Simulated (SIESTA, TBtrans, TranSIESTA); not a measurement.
# Transport through 7 atomic layers of GaSb(001), Sb-terminated, between Mo(100) leads (relaxed at zero bias, lead layers held), part 3 of 4

Which level of theory is enough for the transmission of 7 atomic layers of GaSb(001), Sb-terminated, between Mo(100) leads (relaxed at zero bias, lead layers held)? The current runs along the third cell vector; the first and last atoms are layers of the leads.

SIESTA 5.4.2, TranSIESTA 5.4.2 and TBtrans 5.4.2; PBE, numerical atomic orbitals (DZP), PseudoDojo norm-conserving files converted to PSML; other levels are named step by step (the session's first sound run).

So far. Step 4 (Self-consistent junction, 0 V): The cycle met its tolerances with 243 electrons missing, so this case is not a sound solution and its transmission is not used. The charge balance is the check that shows it. Step 5 (The junction at zero bias, case periodic cell): Counted from each run's Fermi level, the end layer's on-site energies lie 0.061 eV from those of the bulk electrode, a step that scatters a little.

**6. T(E) at 0 V**

This step: PBE, numerical atomic orbitals (DZP), PseudoDojo norm-conserving files converted to PSML; Hamiltonian of the periodic cell between leads' self-energies (TBtrans 5.4.2).

With the Hamiltonian fixed, the transmission follows on an energy grid along the real axis; no further self-consistency is needed.

The input, TBT.fdf:

```
TS.Voltage 0 eV
TBT.HS DEV.TSHS
%block TBT.k
  12 0 0 0.0
  0 12 0 0.0
  0 0 1 0.0
%endblock TBT.k
%block TBT.Contour.line
  from -0.62 eV to 0.62 eV
  delta 0.04 eV
  method mid-rule
%endblock TBT.Contour.line
TBT.T.Bulk true
TBT.DOS.Gf true
TBT.T.Eig 0
TBT.Elecs.Eta 0.0001 eV
%include DEV.fdf
```

Launch:

```console
> OMP_NUM_THREADS=1 mpirun -n 8 tbtrans TBT.fdf > periodic.tbt0.out
```

Log:

```text
[set-up: chosen lines alone; mixer, timer, moment and ruler lines and repeats of a warning are left out throughout]
                           *  WELCOME TO TBtrans  *
reinit: Reading from file TBT.fdf
reinit: System Label: DEV
tbt: Number of transport k-points = 74
tbt: Electronic temperature (reference)             =  300.0000 K
tbt: No applied bias
tbt:           >> Electrodes <<
tbt: >> Left
tbt:   Chemical shift                               =    0.000000 eV
tbt:   Electronic temperature                       =  300.000000 K
tbt:   Electrode self-energy imaginary Eta          =  0.1000E-03 eV
tbt: >> Right
tbt:   Chemical shift                               =    0.000000 eV
tbt:   Electronic temperature                       =  300.000000 K
tbt:   Electrode self-energy imaginary Eta          =  0.1000E-03 eV
ts:              >> TBtrans contour <<
 Left principal cell is extending out with 128 elements:
    Atom 7 connects with atom 1
    Orbital 122 connects with orbital 8
    Hamiltonian value: |H(122,7608)|@R=2 =  0.431E-06 eV
    Overlap          :  S(122,7608)|@R=2 = -0.528E-11
 Right principal cell is extending out with 128 elements:
    Atom 1 connects with atom 7
    Orbital 8 connects with orbital 122
    Hamiltonian value: |H(8,11522)|@R=-2 =  0.431E-06 eV
    Overlap          :  S(8,11522)|@R=-2 = -0.528E-11
Region (17): [A]-device
  [ 9 -- 25 ]
  [ 1 -- 8 ]
  [ 9 -- 14 ]
  [ 26 -- 33 ]
  [ 19 -- 25 ]
Region (3): [TRI] device region
tbt: [memory] sum of electrode and sparse: 19.086 MB
tbt: Estimated file size of DEV.TBT.nc: 5.461 MB
[...]
Currents (ensure entire Fermi function window):
Left -> Right, V [V] / I [A]:  0.00000     V /  0.00000     A
Left -> Right, V [V] / P [W]:  0.00000     V /  0.00000     W
```

Wall time 99 s (8 MPI ranks of Arm Neoverse V2, shared host); peak memory 0.5 GiB.

Numbers from this step:

```
transmission at the Fermi level : 0.2435
open channels of the lead       : 3.318
conductance                     : 0.2468 G₀
conductance per area            : 9.57e13 S/m²
```

One spin. Table of transmission by energy, zero at the Fermi level:

| energy (eV) | transmission |
| --- | --- |
| -0.600 | 0.136 |
| -0.520 | 0.179 |
| -0.480 | 0.152 |
| -0.320 | 0.255 |
| -0.240 | 0.303 |
| -0.200 | 0.287 |
| -0.080 | 0.251 |
| 0.000 | 0.244 |
| 0.080 | 0.249 |
| 0.160 | 0.266 |
| 0.200 | 0.260 |
| 0.320 | 0.255 |
| 0.400 | 0.280 |
| 0.480 | 0.274 |
| 0.600 | 0.241 |

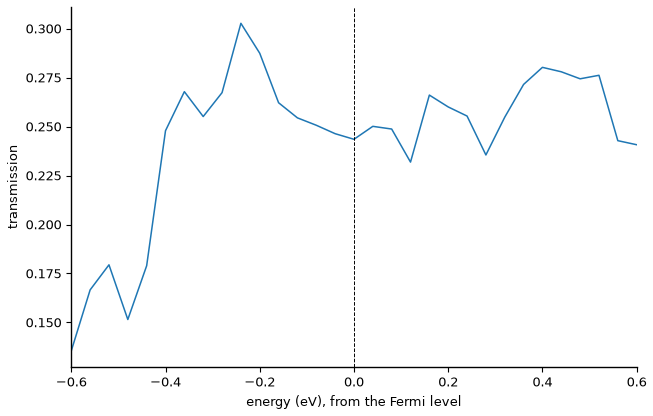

Transmission against energy.

At the mean Fermi level; k in fractions of b1, b2. Transmission by k, the first 40 of 74 rows:

| k1 | k2 | weight | t |
| --- | --- | --- | --- |
| -0.4167 | 0 | 0.01389 | 4.46e-4 |
| -0.3333 | 0 | 0.01389 | 0.8614 |
| -0.25 | 0 | 0.01389 | 0.5991 |
| -0.1667 | 0 | 0.01389 | 1.019 |
| -0.08333 | 0 | 0.01389 | 0.3709 |
| 0 | 0 | 0.006944 | 0.0744 |
| 0.5 | 0 | 0.006944 | 2.70e-7 |
| -0.4167 | 0.08333 | 0.01389 | 0.02882 |
| -0.3333 | 0.08333 | 0.01389 | 0.3459 |
| -0.25 | 0.08333 | 0.01389 | 0.9016 |
| -0.1667 | 0.08333 | 0.01389 | 0.7117 |
| -0.08333 | 0.08333 | 0.01389 | 0.8692 |
| 0 | 0.08333 | 0.01389 | 0.3834 |
| 0.08333 | 0.08333 | 0.01389 | 0.8692 |
| 0.1667 | 0.08333 | 0.01389 | 0.7117 |
| 0.25 | 0.08333 | 0.01389 | 0.9016 |
| 0.3333 | 0.08333 | 0.01389 | 0.3459 |
| 0.4167 | 0.08333 | 0.01389 | 0.02882 |
| 0.5 | 0.08333 | 0.01389 | 6.82e-8 |
| -0.4167 | 0.1667 | 0.01389 | 9.46e-5 |
| -0.3333 | 0.1667 | 0.01389 | 0.3165 |
| -0.25 | 0.1667 | 0.01389 | 0.005278 |
| -0.1667 | 0.1667 | 0.01389 | 0.0578 |
| -0.08333 | 0.1667 | 0.01389 | 0.7311 |
| 0 | 0.1667 | 0.01389 | 1.022 |
| 0.08333 | 0.1667 | 0.01389 | 0.7311 |
| 0.1667 | 0.1667 | 0.01389 | 0.0578 |
| 0.25 | 0.1667 | 0.01389 | 0.005278 |
| 0.3333 | 0.1667 | 0.01389 | 0.3165 |
| 0.4167 | 0.1667 | 0.01389 | 9.46e-5 |
| 0.5 | 0.1667 | 0.01389 | 1.31e-8 |
| -0.4167 | 0.25 | 0.01389 | 0.001026 |
| -0.3333 | 0.25 | 0.01389 | 0.01323 |
| -0.25 | 0.25 | 0.01389 | 3.47e-4 |
| -0.1667 | 0.25 | 0.01389 | 0.008933 |
| -0.08333 | 0.25 | 0.01389 | 0.9084 |
| 0 | 0.25 | 0.01389 | 0.5874 |
| 0.08333 | 0.25 | 0.01389 | 0.9084 |
| 0.1667 | 0.25 | 0.01389 | 0.008933 |
| 0.25 | 0.25 | 0.01389 | 3.47e-4 |

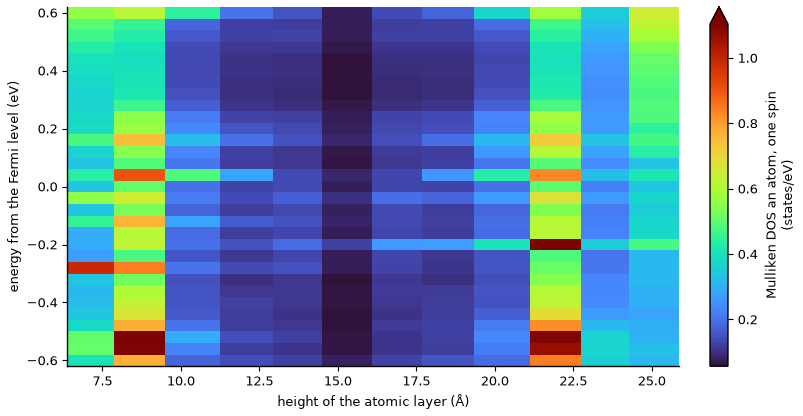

Mulliken DOS an atom, one spin over height of the atomic layer and energy from the Fermi level.

One spin. The open channels of the lead by energy, zero at the Fermi level:

| energy (eV) | open channels of the lead |
| --- | --- |
| -0.600 | 3.23 |
| -0.520 | 3.12 |
| -0.440 | 3.07 |
| -0.400 | 3.23 |
| -0.320 | 3.46 |
| -0.240 | 3.35 |
| -0.160 | 3.29 |
| -0.120 | 3.18 |
| -0.040 | 3.32 |
| 0.000 | 3.32 |
| 0.040 | 3.37 |
| 0.120 | 3.49 |
| 0.160 | 3.82 |
| 0.240 | 4.34 |
| 0.320 | 4.48 |
| 0.400 | 4.60 |
| 0.440 | 4.60 |
| 0.520 | 5.09 |
| 0.600 | 5.04 |

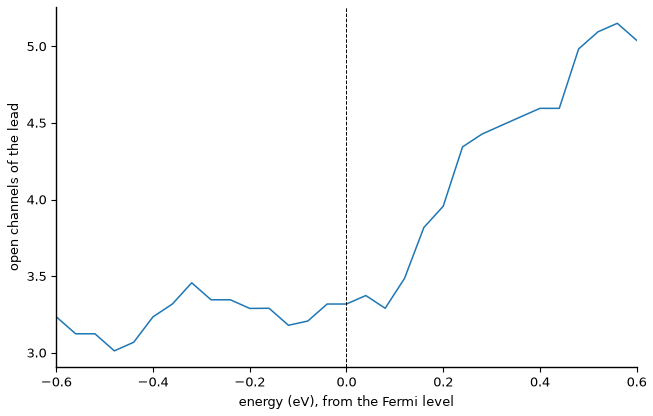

Open channels of the lead, plotted against energy.

One spin; device region. The density of states, device by energy, zero at the Fermi level; read off at these points:

| energy (eV) | density of states, device (states/eV) |
| --- | --- |
| -0.600 | 6.39 |
| -0.520 | 8.70 |
| -0.440 | 5.32 |
| -0.400 | 5.05 |
| -0.320 | 4.67 |
| -0.280 | 6.70 |
| -0.240 | 4.38 |
| -0.200 | 7.39 |
| -0.160 | 5.19 |
| -0.120 | 5.95 |
| -0.040 | 6.30 |
| 0.000 | 4.80 |
| 0.040 | 7.62 |
| 0.120 | 5.51 |
| 0.160 | 6.92 |
| 0.240 | 5.57 |
| 0.320 | 4.60 |
| 0.400 | 4.62 |
| 0.440 | 4.65 |
| 0.520 | 5.36 |
| 0.600 | 7.06 |

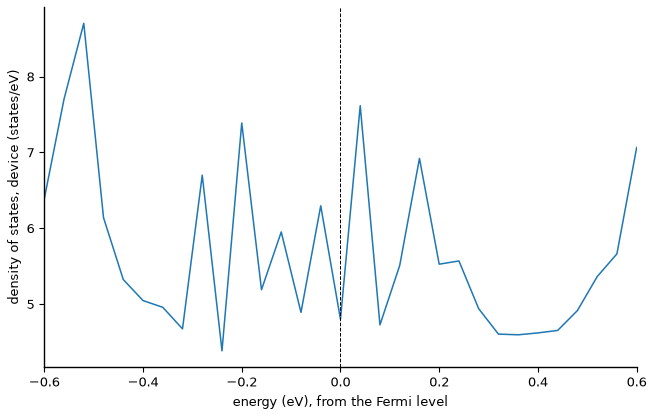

Density of states, device, plotted against energy.

The conductance is 0.247 G0. By hand: With G0 = 2e²/h = 77.48 µS, G = 0.247 × 77.48 µS = 19.1 µS, a resistance of 52.3 kΩ a cell. Per area that is a resistance of 0.0104 Ω µm², or 9.67 fΩ m² once the contact resistance of the lead's 3.323 channels (thermal mean) is taken off.

**7. Self-consistent junction, 0 V, case basis SZP, periodic cell**

This step: PBE, numerical atomic orbitals (SZP), PseudoDojo norm-conserving files converted to PSML; periodic run of the junction (SIESTA 5.4.2).

Changed here: basis SZP, periodic cell. A smaller basis is cheaper as a rule and a larger one more complete; the conductance shows what that is worth. The electrode was run again at this level first.

The input, DEV.fdf:

```
SystemLabel DEV
NumberOfAtoms 33
NumberOfSpecies 3
%block ChemicalSpeciesLabel
  1 42 Mo
  2 51 Sb
  3 31 Ga
%endblock ChemicalSpeciesLabel
LatticeConstant 1.0 Ang
%block LatticeVectors
  4.468915 0.000000 0.000000
  0.000000 4.468915 0.000000
  0.000000 0.000000 32.188510
%endblock LatticeVectors
AtomicCoordinatesFormat Ang
%block AtomicCoordinatesAndAtomicSpecies
  0.000000 0.000000 0.790000 1
  2.234457 2.234457 0.790000 1
  2.234457 0.000000 2.370000 1
  0.000000 2.234457 2.370000 1
  0.000000 0.000000 3.950000 1
  2.234457 2.234457 3.950000 1
  2.234457 0.000000 5.530000 1
  0.000000 2.234457 5.530000 1
  -0.000001 -0.000000 7.097146 1
  2.234457 2.234457 7.141343 1
  2.234457 -0.000001 8.604234 1
  -0.000001 2.234457 8.591265 1
  -0.000000 -0.000000 10.363590 2
  2.234457 -0.000000 12.139375 3
  2.234457 2.234457 13.711179 2
  -0.000000 2.234457 15.304302 3
  -0.000000 -0.000000 16.896119 2
  2.234457 -0.000000 18.464438 3
  2.234457 2.234457 20.232294 2
  2.234457 -0.000001 21.997531 1
  -0.000001 2.234457 22.009981 1
  0.000018 0.000017 23.461612 1
  2.234457 2.234457 23.506547 1
  2.234457 -0.000001 25.083380 1
  -0.000001 2.234457 25.079251 1
  0.000000 0.000000 26.658510 1
  2.234457 2.234457 26.658510 1
  2.234457 0.000000 28.238510 1
  0.000000 2.234457 28.238510 1
  0.000000 0.000000 29.818510 1
  2.234457 2.234457 29.818510 1
  2.234457 0.000000 31.398510 1
  0.000000 2.234457 31.398510 1
%endblock AtomicCoordinatesAndAtomicSpecies
XC.Functional GGA
XC.Authors PBE
PAO.BasisSize SZP
PAO.EnergyShift 0.01 Ry
PAO.SplitNorm 0.15
Mesh.Cutoff 300 Ry
ElectronicTemperature 300 K
Spin non-polarized
MaxSCFIterations 200
SCF.MustConverge true
SCF.DM.Tolerance 0.0001
SCF.H.Tolerance 0.001 eV
SCF.Mixer.Method Pulay
SCF.Mixer.Weight 0.05
SCF.Mixer.History 10
WriteMullikenPop 1
%block kgrid.MonkhorstPack
  6 0 0 0.0
  0 6 0 0.0
  0 0 2 0.0
%endblock kgrid.MonkhorstPack
%block TS.Elecs
  Left
  Right
%endblock TS.Elecs
%block TS.Elec.Left
  HS ELEC.TSHS
  DM-init bulk
  chemical-potential Left
  semi-inf-direction -A3
  electrode-position 1
  bulk true
  Eta 0.0001 eV
  Out-of-core true
  tbt.Out-of-core false
%endblock TS.Elec.Left
%block TS.Elec.Right
  HS ELEC.TSHS
  DM-init bulk
  chemical-potential Right
  semi-inf-direction +A3
  electrode-position end -1
  bulk true
  Eta 0.0001 eV
  Out-of-core true
  tbt.Out-of-core false
%endblock TS.Elec.Right
%block TS.ChemPots
  Left
  Right
%endblock TS.ChemPots
%block TS.ChemPot.Left
  mu V/2
  contour.eq
    begin
      C-Left
      T-Left
    end
%endblock TS.ChemPot.Left
%block TS.Contour.C-Left
  part circle
  from -80.0 eV + V/2 to -10 kT + V/2
  points 40
  method g-legendre
%endblock TS.Contour.C-Left
%block TS.Contour.T-Left
  part tail
  from prev to inf
  points 10
  method g-fermi
%endblock TS.Contour.T-Left
%block TS.ChemPot.Right
  mu -V/2
  contour.eq
    begin
      C-Right
      T-Right
    end
%endblock TS.ChemPot.Right
%block TS.Contour.C-Right
  part circle
  from -80.0 eV - V/2 to -10 kT - V/2
  points 40
  method g-legendre
%endblock TS.Contour.C-Right
%block TS.Contour.T-Right
  part tail
  from prev to inf
  points 10
  method g-fermi
%endblock TS.Contour.T-Right
TS.Elecs.Neglect.Principal true
TS.Contours.Eq.Pole 2.5 eV
%block TS.Contours.nEq
  neq
%endblock TS.Contours.nEq
%block TS.Contour.nEq.neq
  part line
  from -|V|/2 - 5 kT to |V|/2 + 5 kT
  delta 0.02 eV
  method mid-rule
%endblock TS.Contour.nEq.neq
Diag.ParallelOverK true
SaveElectrostaticPotential true
DM.UseSaveDM true
SolutionMethod diagon
TS.HS.Save true
```

Launch:

```console
> OMP_NUM_THREADS=1 mpirun -n 8 siesta DEV.fdf > szp.scf0.out
```

Log:

```text
[...]
initatomlists: Number of atoms, orbitals, and projectors:     33   436   594
siesta: k-grid: Number of k-points = 46
Attempting to read DM from file... Failed...
InitMesh: MESH = 48 x 48 x 360 = 829440
[...]
iscf     Eharris(eV)        E_KS(eV)     FreeEng(eV)     dDmax    Ef(eV) dHmax(eV)
[...]
scf:   24   -65827.192913   -65827.192901   -65827.241043  0.000097 -3.562341  0.003580
   scf:   25   -65827.192908   -65827.192905   -65827.241044  0.000028 -3.562339  0.002523
   scf:   26   -65827.192913   -65827.192909   -65827.241045  0.000055 -3.562337  0.001407
   scf:   27   -65827.192908   -65827.192908   -65827.241045  0.000062 -3.562414  0.000996
[...]
SCF Convergence by DM+H criterion
max |DM_out - DM_in|         :     0.0000619836
max |H_out - H_in|      (eV) :     0.0009962731
SCF cycle converged after 27 iterations
siesta:         Total =  -65827.192908
siesta:         Fermi =      -3.562414
Job completed
```

Run time: 79 s. Hardware: 8 MPI ranks; peak memory 2.2 GiB.

Counted from each run's Fermi level, the end layer's on-site energies lie 0.053 eV from those of the bulk electrode, a step that scatters a little.

**8. Transmission at zero bias**

This step: PBE, numerical atomic orbitals (SZP), PseudoDojo norm-conserving files converted to PSML; Hamiltonian of the periodic cell between leads' self-energies (TBtrans 5.4.2).

TBT.fdf is that of step 6.

Launch:

```console
> OMP_NUM_THREADS=1 mpirun -n 8 tbtrans TBT.fdf > szp.tbt0.out
```

Log:

```text
[set-up: chosen lines alone; mixer, timer, moment and ruler lines and repeats of a warning are left out throughout]
                           *  WELCOME TO TBtrans  *
reinit: Reading from file TBT.fdf
reinit: System Label: DEV
tbt: Number of transport k-points = 74
tbt: Electronic temperature (reference)             =  300.0000 K
tbt: No applied bias
tbt:           >> Electrodes <<
tbt: >> Left
tbt:   Chemical shift                               =    0.000000 eV
tbt:   Electronic temperature                       =  300.000000 K
[...]
Overlap          :  S(85,5207)|@R=2 = -0.528E-11
 Right principal cell is extending out with 128 elements:
    Atom 1 connects with atom 7
    Orbital 7 connects with orbital 85
    Hamiltonian value: |H(7,7885)|@R=-2 =  0.431E-06 eV
    Overlap          :  S(7,7885)|@R=-2 = -0.528E-11
Region (17): [A]-device
  [ 9 -- 25 ]
  [ 1 -- 8 ]
  [ 9 -- 14 ]
  [ 26 -- 33 ]
  [ 19 -- 25 ]
Region (3): [TRI] device region
tbt: [memory] sum of electrode and sparse: 10.703 MB
tbt: Estimated file size of DEV.TBT.nc: 3.850 MB
[...]
Currents (ensure entire Fermi function window):
Left -> Right, V [V] / I [A]:  0.00000     V /  0.00000     A
Left -> Right, V [V] / P [W]:  0.00000     V /  0.00000     W
```

The job ended after 34 s (8 MPI ranks; peak memory 0.39 GiB).

One spin. Transmission against energy, zero at the Fermi level:

| energy (eV) | transmission |
| --- | --- |
| -0.600 | 0.143 |
| -0.480 | 0.150 |
| -0.360 | 0.271 |
| -0.320 | 0.258 |
| -0.240 | 0.296 |
| -0.200 | 0.289 |
| -0.080 | 0.261 |
| 0.000 | 0.248 |
| 0.080 | 0.271 |
| 0.160 | 0.257 |
| 0.200 | 0.255 |
| 0.320 | 0.236 |
| 0.400 | 0.272 |
| 0.480 | 0.266 |
| 0.600 | 0.239 |

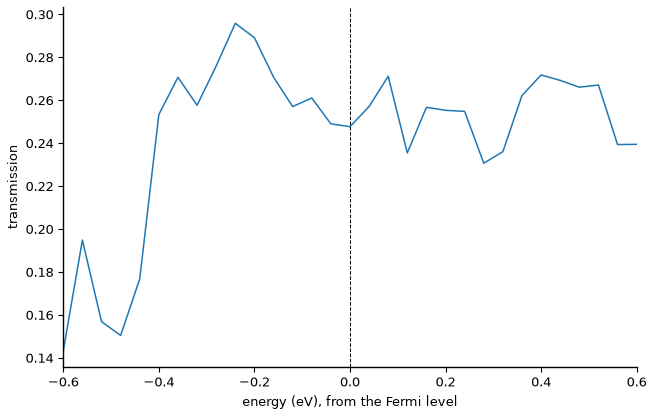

Transmission, plotted against energy.

The conductance is 0.253 G0, 2.5 % over that of the case periodic cell. Per area that is a resistance of 0.0102 Ω µm², or 9.41 fΩ m² once the contact resistance of the lead's 3.314 channels (thermal mean) is taken off.

**9. The junction at zero bias, case functional LDA, periodic cell**

This step: LDA, numerical atomic orbitals (DZP), PseudoDojo norm-conserving files converted to PSML; periodic run of the junction (SIESTA 5.4.2).

Changed here: functional LDA, periodic cell. The functional moves the levels of the channel against the Fermi level. The electrode was run again at this level first.

DEV.fdf: that of step 7 with these lines changed.

```diff
@@ -50,5 +50,5 @@
 %endblock AtomicCoordinatesAndAtomicSpecies
-XC.Functional GGA
-XC.Authors PBE
-PAO.BasisSize SZP
+XC.Functional LDA
+XC.Authors PW92
+PAO.BasisSize DZP
 PAO.EnergyShift 0.01 Ry
```

Launch:

```console
> OMP_NUM_THREADS=1 mpirun -n 8 siesta DEV.fdf > lda.scf0.out
```

Log:

```text
[...]
initatomlists: Number of atoms, orbitals, and projectors:     33   620   594
siesta: k-grid: Number of k-points = 46
Attempting to read DM from file... Failed...
InitMesh: MESH = 48 x 48 x 360 = 829440
[...]
iscf     Eharris(eV)        E_KS(eV)     FreeEng(eV)     dDmax    Ef(eV) dHmax(eV)
[...]
scf:   22   -65864.874593   -65864.874580   -65864.926828  0.000189 -3.796143  0.006853
   scf:   23   -65864.874602   -65864.874592   -65864.926838  0.000263 -3.796545  0.003505
   scf:   24   -65864.874603   -65864.874598   -65864.926839  0.000090 -3.796691  0.001113
   scf:   25   -65864.874601   -65864.874599   -65864.926840  0.000018 -3.796718  0.000854
[...]
SCF Convergence by DM+H criterion
max |DM_out - DM_in|         :     0.0000183488
max |H_out - H_in|      (eV) :     0.0008544566
SCF cycle converged after 25 iterations
siesta:         Total =  -65864.874599
siesta:         Fermi =      -3.796718
Job completed
```

The job ended after 2.6 min (8 MPI ranks; peak memory 2.7 GiB).

Counted from each run's Fermi level, the end layer's on-site energies lie 0.063 eV from those of the bulk electrode, a step that scatters a little. The largest force on an atom between the electrode layers is 0.41 eV/Å.

**10. Transmission at zero bias**

This step: LDA, numerical atomic orbitals (DZP), PseudoDojo norm-conserving files converted to PSML; Hamiltonian of the periodic cell between leads' self-energies (TBtrans 5.4.2).

TBT.fdf is that of step 8.

Launch:

```console
> OMP_NUM_THREADS=1 mpirun -n 8 tbtrans TBT.fdf > lda.tbt0.out
```

Log:

```text
[set-up: chosen lines alone; mixer, timer, moment and ruler lines and repeats of a warning are left out throughout]
                           *  WELCOME TO TBtrans  *
reinit: Reading from file TBT.fdf
reinit: System Label: DEV
tbt: Number of transport k-points = 74
tbt: Electronic temperature (reference)             =  300.0000 K
tbt: No applied bias
tbt:           >> Electrodes <<
tbt: >> Left
tbt:   Chemical shift                               =    0.000000 eV
tbt:   Electronic temperature                       =  300.000000 K
[...]
tbt:   Electronic temperature                       =  300.000000 K
tbt:   Electrode self-energy imaginary Eta          =  0.1000E-03 eV
ts:              >> TBtrans contour <<
 Left principal cell is perfect!
 Right principal cell is perfect!
Region (17): [A]-device
  [ 9 -- 25 ]
  [ 1 -- 8 ]
  [ 9 -- 14 ]
  [ 26 -- 33 ]
  [ 19 -- 25 ]
Region (3): [TRI] device region
tbt: [memory] sum of electrode and sparse: 18.769 MB
tbt: Estimated file size of DEV.TBT.nc: 5.461 MB
[...]
Currents (ensure entire Fermi function window):
Left -> Right, V [V] / I [A]:  0.00000     V /  0.00000     A
Left -> Right, V [V] / P [W]:  0.00000     V /  0.00000     W
```

The job ended after 100 s (8 MPI ranks; peak memory 0.49 GiB).

One spin. Table of transmission by energy, zero at the Fermi level:

| energy (eV) | transmission |
| --- | --- |
| -0.600 | 0.144 |
| -0.520 | 0.192 |
| -0.480 | 0.157 |
| -0.320 | 0.250 |
| -0.240 | 0.304 |
| -0.200 | 0.281 |
| -0.080 | 0.252 |
| 0.000 | 0.247 |
| 0.080 | 0.251 |
| 0.160 | 0.281 |
| 0.200 | 0.271 |
| 0.320 | 0.265 |
| 0.400 | 0.295 |
| 0.480 | 0.293 |
| 0.600 | 0.248 |

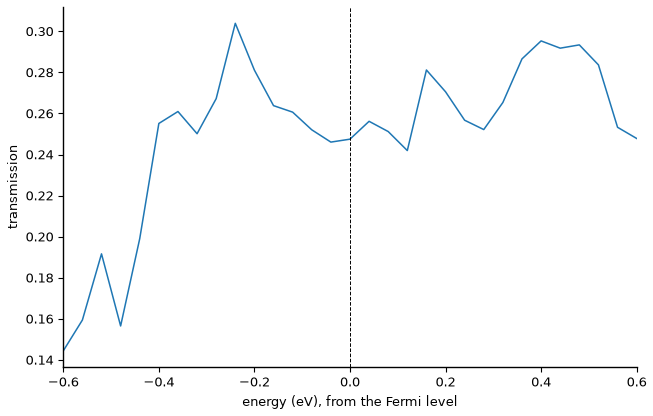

Transmission, plotted against energy.

The conductance is 0.250 G0, 1.4 % over that of the case periodic cell. Per area that is a resistance of 0.0103 Ω µm², or 9.53 fΩ m² once the contact resistance of the lead's 3.340 channels (thermal mean) is taken off.

**11. Self-consistent junction, 0 V (run 2)**

This step: PBE, numerical atomic orbitals (DZP), PseudoDojo norm-conserving files converted to PSML; periodic run of the junction (SIESTA 5.4.2).

 The transverse mesh named in this case acts in the transmission step alone.

DEV.fdf: that of step 9 with these lines changed.

```diff
@@ -50,4 +50,4 @@
 %endblock AtomicCoordinatesAndAtomicSpecies
-XC.Functional LDA
-XC.Authors PW92
+XC.Functional GGA
+XC.Authors PBE
 PAO.BasisSize DZP
```

Launch:

```console
> OMP_NUM_THREADS=1 mpirun -n 8 siesta DEV.fdf > dense.scf0.out
```

Log:

```text
[...]
initatomlists: Number of atoms, orbitals, and projectors:     33   620   594
siesta: k-grid: Number of k-points = 46
Attempting to read DM from file... Failed...
InitMesh: MESH = 48 x 48 x 360 = 829440
[...]
iscf     Eharris(eV)        E_KS(eV)     FreeEng(eV)     dDmax    Ef(eV) dHmax(eV)
[...]
scf:   23   -65833.548897   -65833.548883   -65833.600622  0.000179 -3.566958  0.002424
   scf:   24   -65833.548894   -65833.548889   -65833.600623  0.000104 -3.567117  0.001837
   scf:   25   -65833.548891   -65833.548890   -65833.600624  0.000026 -3.567174  0.001277
   scf:   26   -65833.548890   -65833.548890   -65833.600624  0.000058 -3.567337  0.000824
[...]
SCF Convergence by DM+H criterion
max |DM_out - DM_in|         :     0.0000579515
max |H_out - H_in|      (eV) :     0.0008237397
SCF cycle converged after 26 iterations
siesta:         Total =  -65833.548890
siesta:         Fermi =      -3.567337
Job completed
```

The job ended after 2.8 min (8 MPI ranks; peak memory 2.7 GiB).

Counted from each run's Fermi level, the end layer's on-site energies lie 0.061 eV from those of the bulk electrode, a step that scatters a little.

[end of part 3 of 4]

[Logs are printed without paths, hosts, clocks, repeated set-up lines and the standing remarks that a program may print on its own settings, such as how far it seeks lower states.]

[Hosts, paths, dates, database ids (printed as entryN), source tags and the programs' standing remarks are cut or masked in the printed files.]

[The hand estimate by Mott's formula is printed only where it lies within 25 % of the full integral.]
